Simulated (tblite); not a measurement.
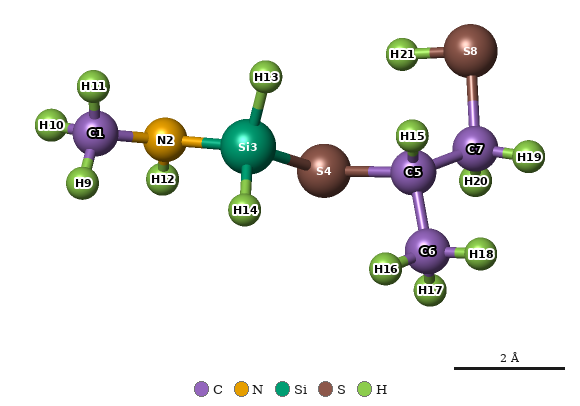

C₄H₁₃NS₂Si, before the relaxation. A ball-and-stick model, seen at a tilt.

These are results of GFN2-xTB geometry optimisation, gas phase (tblite), not measurements.

```xyz
21

C    -3.9476    0.5754    0.9583
N    -2.5979    0.9445    0.6063
Si   -1.2872   -0.1479    0.5129
S     0.2998    0.9972   -0.3422
C     1.7205   -0.1765   -0.3365
C     1.7086   -0.9530   -1.6641
C     3.0532    0.5861   -0.1970
S     3.2636    1.3401    1.4591
H    -4.3959   -0.0822    0.2050
H    -4.5762    1.4803    1.0263
H    -4.0104    0.0791    1.9324
H    -2.6004    1.4997   -0.2294
H    -0.9482   -0.6444    1.8632
H    -1.6641   -1.2308   -0.4239
H     1.6197   -0.8798    0.4850
H     0.7898   -1.5306   -1.7731
H     1.8231   -0.2849   -2.5234
H     2.5452   -1.6696   -1.6878
H     3.8906   -0.1054   -0.3240
H     3.1585    1.3689   -0.9460
H     2.1462    2.0996    1.3985
```

> Where does the relaxation end?

After 85 geometry steps the energy has fallen by 0.210 eV. The atom that moves furthest after the best rigid fit is H11 (0.42 Å). Largest moves by element: H 0.42 Å, S 0.20 Å, N 0.15 Å, C 0.09 Å, Si 0.06 Å. Some distances before and after: S8–H21 1.352 → 1.330 Å, C5–C6 1.538 → 1.520 Å, Si3–H13 1.478 → 1.462 Å, C1–H10 1.104 → 1.091 Å. Among the angles between lasting bonds that change: Si3–N2–H12 108.1° → 119.9°, N2–Si3–H14 107.9° → 117.2°, Si3–S4–C5 103.3° → 99.2°.

The structure at the end:

```xyz
21

C    -3.8877    0.5509    0.9420
N    -2.5887    0.9395    0.4585
Si   -1.2482   -0.1070    0.4810
S     0.2845    1.0363   -0.4860
C     1.6629   -0.1819   -0.3956
C     1.7131   -0.9927   -1.6807
C     2.9682    0.5618   -0.1640
S     3.0752    1.2849    1.5043
H    -4.5097    0.1127    0.1547
H    -4.4115    1.4129    1.3578
H    -3.7603   -0.1909    1.7264
H    -2.6279    1.6908   -0.2132
H    -0.8404   -0.3648    1.8607
H    -1.3757   -1.3772   -0.2464
H     1.4582   -0.8320    0.4578
H     0.7615   -1.4912   -1.8497
H     1.9140   -0.3369   -2.5250
H     2.4970   -1.7462   -1.6236
H     3.8123   -0.1255   -0.2320
H     3.0910    1.3620   -0.8941
H     2.0031    2.0604    1.3666
```

After the run, drawn alike:

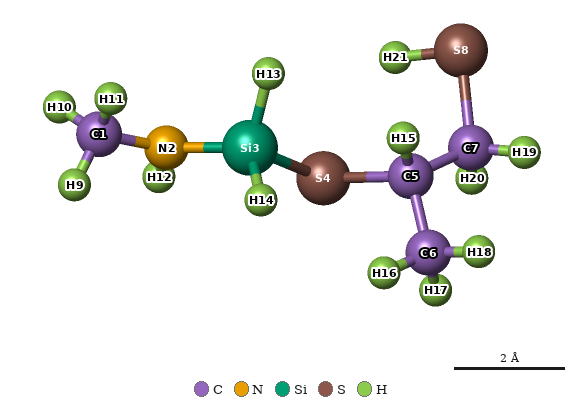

The GFN2-xTB geometry optimisation behind this (21 atoms in its input) took 1.4 s on one thread of Arm Neoverse N1, with a peak memory of 0.18 GiB. The host was shared, so the time is rough.
